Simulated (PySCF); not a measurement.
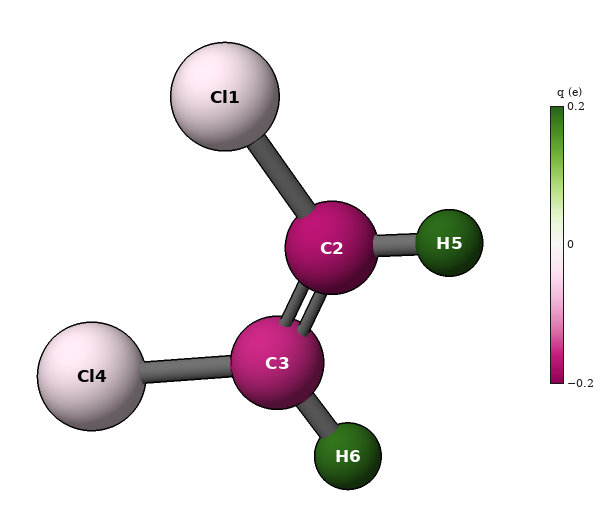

Atoms are coloured by their ESP-fitted charges. The geometry was computed by an optimisation with GFN2-xTB. No frequency run is at hand to confirm it as a minimum. Method: PBE0/pcSseg-1, gas phase (PySCF 2.14.0).

Give the ESP-fitted charges atom by atom.

```tsv
atom	value (e)
Cl1	−0.03
C2	−0.17
C3	−0.15
Cl4	−0.03
H5	0.19
H6	0.19
```

Cost: the PBE0/pcSseg-1 NMR shielding run behind this (6 atoms in its input) took 5 s on one thread (processor not recorded).
